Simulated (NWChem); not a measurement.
Single-point calculation of PH₃ (part 1 of 2)

The run: single-point calculation of PH₃. Method and program: PBE/6-31G*, RKS, dispersion D3(0) (NWChem 7.3.0).

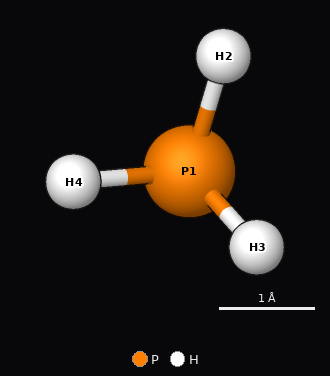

The structure (ball-and-stick view, seen at a tilt; atoms are numbered from 1 in the order of the input). Bond lengths as drawn: H–P 1.42 Å.

The input
```
start struct
title "H3P energy"
memory stack 880 mb heap 220 mb global 1100 mb
geometry units atomic noautosym nocenter noautoz
  P      2.68093556    -0.47241263     7.18010890
  H      4.19496523    -2.28619067     5.90873895
  H      4.79559578     0.67338501     8.36910568
  H      2.73362112     1.23589978     5.11203042
  bqN     -0.255340    -1.325983     0.370197
  bqN      0.845237     1.103260     0.169886
  bqH     -2.033761    -1.393824    -0.341096
  bqH      0.828985    -2.555250    -0.609815
  bqH      0.196305     2.087618    -1.341139
  bqH      0.418537     2.084217     1.751965
end
basis spherical bse
  P library 6-31G*
  H library 6-31G*
  bqN library N 6-31G*
  bqH library H 6-31G*
end
dft
  xc xpbe96 cpbe96
  disp vdw 3
  grid fine
  convergence energy 1e-08
  iterations 100
  mulliken
  noprint "final vectors analysis"
end
task dft energy
```

Hardware: 1 thread of Intel Xeon (Granite Rapids), 16 GiB of memory available, shared host.

Command:
```bash
nwchem struct.nw > struct.out
```

Log
```
Northwest Computational Chemistry Package (NWChem) 7.3.0
             --------------------------------------------------------

           Job information
           ---------------

    nwchem branch   = 7.3.0
    use scalapack   = T
    input           = struct.nw
    prefix          = struct.
    data base       = ./struct.db
    status          = startup
    nproc           =        1

           Memory information
           ------------------

    heap     =     28835838 doubles =      220.0 Mbytes
    stack    =    115343355 doubles =      880.0 Mbytes
    global   =    144179200 doubles =     1100.0 Mbytes (distinct from heap & stack)
    total    =    288358393 doubles =     2200.0 Mbytes
    verify   = yes
    hardfail = no

           Directory information
           ---------------------

  0 permanent = .
  0 scratch   = .

                                NWChem Input Module
                                -------------------

                                    H3P energy
                                    ----------

                             Geometry "geometry" -> ""
                             -------------------------

 Output coordinates in a.u. (scale by  1.000000000 to convert to a.u.)

  No.       Tag          Charge          X              Y              Z
 ---- ---------------- ---------- -------------- -------------- --------------
    1 P                   15.0000     2.68093556    -0.47241263     7.18010890
    2 H                    1.0000     4.19496523    -2.28619067     5.90873895
    3 H                    1.0000     4.79559578     0.67338501     8.36910568
    4 H                    1.0000     2.73362112     1.23589978     5.11203042
    5 bqN                  0.0000    -0.25534000    -1.32598300     0.37019700
    6 bqN                  0.0000     0.84523700     1.10326000     0.16988600
    7 bqH                  0.0000    -2.03376100    -1.39382400    -0.34109600
    8 bqH                  0.0000     0.82898500    -2.55525000    -0.60981500
    9 bqH                  0.0000     0.19630500     2.08761800    -1.34113900
   10 bqH                  0.0000     0.41853700     2.08421700     1.75196500

      Atomic Mass
      -----------

      P                 30.973760
      H                  1.007825

 Effective nuclear repulsion energy (a.u.)      17.5426171978

            Nuclear Dipole moment (a.u.)
            ----------------------------
        X                 Y               Z
 ---------------- ---------------- ----------------
    51.9382155300    -7.4630953300   127.0915085500

            XYZ format geometry
            -------------------
    10
 geometry
 P                     1.41869010    -0.24999002     3.79955028
 H                     2.21988016    -1.20980009     3.12677022
 H                     2.53772018     0.35634003     4.42874032
 H                     1.44657010     0.65401005     2.70517019
 bqN                  -0.13512012    -0.70168004     0.19589983
 bqN                   0.44728019     0.58382009     0.08989981
 bqH                  -1.07622005    -0.73757995    -0.18050024
 bqH                   0.43868000    -1.35218017    -0.32270022
 bqH                   0.10388014     1.10471995    -0.70970025
 bqH                   0.22148026     1.10292022     0.92710002

 ==============================================================================
                                internuclear distances
 ------------------------------------------------------------------------------
       center one      |      center two      | atomic units |       a.u.
 ------------------------------------------------------------------------------
    2 H                |   1 P                |     2.68299  |     2.68299
    3 H                |   1 P                |     2.68297  |     2.68297
    4 H                |   1 P                |     2.68292  |     2.68292
    6 bqN              |   5 bqN              |     2.67444  |     2.67444
    7 bqH              |   5 bqN              |     1.91659  |     1.91659
    7 bqH              |   6 bqN              |     3.84515  |     3.84515
    8 bqH              |   5 bqN              |     1.90979  |     1.90979
    8 bqH              |   6 bqN              |     3.74071  |     3.74071
    8 bqH              |   7 bqH              |     3.10104  |     3.10104
    9 bqH              |   5 bqN              |     3.84517  |     3.84517
    9 bqH              |   6 bqN              |     1.91658  |     1.91658
    9 bqH              |   7 bqH              |     4.25367  |     4.25367
    9 bqH              |   8 bqH              |     4.74250  |     4.74250
   10 bqH              |   4 H                |     4.16765  |     4.16765
   10 bqH              |   5 bqN              |     3.74070  |     3.74070
   10 bqH              |   6 bqN              |     1.90980  |     1.90980
   10 bqH              |   7 bqH              |     4.74251  |     4.74251
   10 bqH              |   8 bqH              |     5.22218  |     5.22218
   10 bqH              |   9 bqH              |     3.10108  |     3.10108
 ------------------------------------------------------------------------------
                         number of included internuclear distances:         19
 ==============================================================================

 ==============================================================================
                                 internuclear angles
 ------------------------------------------------------------------------------
        center 1       |       center 2       |       center 3       |  degrees
 ------------------------------------------------------------------------------
    2 H                |   1 P                |   3 H                |    93.09
    2 H                |   1 P                |   4 H                |    93.10
    3 H                |   1 P                |   4 H                |    93.11
    1 P                |   4 H                |  10 bqH              |   137.75
    6 bqN              |   5 bqN              |   7 bqH              |   112.72
    6 bqN              |   5 bqN              |   8 bqH              |   108.21
    5 bqN              |   6 bqN              |   9 bqH              |   112.72
    5 bqN              |   6 bqN              |  10 bqH              |   108.21
    7 bqH              |   5 bqN              |   8 bqH              |   108.28
    7 bqH              |   5 bqN              |   9 bqH              |    88.58
    7 bqH              |   5 bqN              |  10 bqH              |   109.66
    8 bqH              |   5 bqN              |   9 bqH              |   106.04
    8 bqH              |   5 bqN              |  10 bqH              |   132.38
    5 bqN              |  10 bqH              |   9 bqH              |    67.64
    6 bqN              |   5 bqN              |   7 bqH              |   112.72
    6 bqN              |   5 bqN              |   8 bqH              |   108.21
    5 bqN              |   6 bqN              |   9 bqH              |   112.72
    5 bqN              |   6 bqN              |  10 bqH              |   108.21
    6 bqN              |   8 bqH              |   7 bqH              |    67.64
    7 bqH              |   6 bqN              |   9 bqH              |    88.58
    7 bqH              |   6 bqN              |  10 bqH              |   106.04
    8 bqH              |   6 bqN              |   9 bqH              |   109.66
    8 bqH              |   6 bqN              |  10 bqH              |   132.38
    9 bqH              |   6 bqN              |  10 bqH              |   108.28
    7 bqH              |   5 bqN              |   6 bqN              |   112.72
    7 bqH              |   5 bqN              |   8 bqH              |   108.28
    7 bqH              |   5 bqN              |   9 bqH              |    88.58
    7 bqH              |   5 bqN              |  10 bqH              |   109.66
    7 bqH              |   8 bqH              |   6 bqN              |    67.64
    7 bqH              |   6 bqN              |   9 bqH              |    88.58
    7 bqH              |   6 bqN              |  10 bqH              |   106.04
    8 bqH              |   7 bqH              |   9 bqH              |    78.59
    8 bqH              |   7 bqH              |  10 bqH              |    80.54
    7 bqH              |   9 bqH              |  10 bqH              |    78.59
    8 bqH              |   5 bqN              |   6 bqN              |   108.21
    8 bqH              |   5 bqN              |   7 bqH              |   108.28
    8 bqH              |   5 bqN              |   9 bqH              |   106.04
    8 bqH              |   5 bqN              |  10 bqH              |   132.38
    6 bqN              |   8 bqH              |   7 bqH              |    67.64
    8 bqH              |   6 bqN              |   9 bqH              |   109.66
    8 bqH              |   6 bqN              |  10 bqH              |   132.38
    8 bqH              |   7 bqH              |   9 bqH              |    78.59
    8 bqH              |   7 bqH              |  10 bqH              |    80.54
    8 bqH              |   9 bqH              |  10 bqH              |    80.54
    9 bqH              |   6 bqN              |   5 bqN              |   112.72
    9 bqH              |   5 bqN              |   7 bqH              |    88.58
    9 bqH              |   5 bqN              |   8 bqH              |   106.04
    9 bqH              |  10 bqH              |   5 bqN              |    67.64
    9 bqH              |   6 bqN              |   7 bqH              |    88.58
    9 bqH              |   6 bqN              |   8 bqH              |   109.66
    9 bqH              |   6 bqN              |  10 bqH              |   108.28
    9 bqH              |   7 bqH              |   8 bqH              |    78.59
    7 bqH              |   9 bqH              |  10 bqH              |    78.59
    8 bqH              |   9 bqH              |  10 bqH              |    80.54
    4 H                |  10 bqH              |   5 bqN              |   102.26
    4 H                |  10 bqH              |   6 bqN              |   116.05
    4 H                |  10 bqH              |   7 bqH              |   119.59
    4 H                |  10 bqH              |   8 bqH              |    98.06
    4 H                |  10 bqH              |   9 bqH              |   147.58
   10 bqH              |   6 bqN              |   5 bqN              |   108.21
   10 bqH              |   5 bqN              |   7 bqH              |   109.66
   10 bqH              |   5 bqN              |   8 bqH              |   132.38
    5 bqN              |  10 bqH              |   9 bqH              |    67.64
   10 bqH              |   6 bqN              |   7 bqH              |   106.04
   10 bqH              |   6 bqN              |   8 bqH              |   132.38
   10 bqH              |   6 bqN              |   9 bqH              |   108.28
   10 bqH              |   7 bqH              |   8 bqH              |    80.54
```

The NWChem run behind this (4 atoms in its input) took 5.7 s of wall time on one thread of Intel Xeon 6975P-C (Granite Rapids). The machine was shared, so the time is rough.
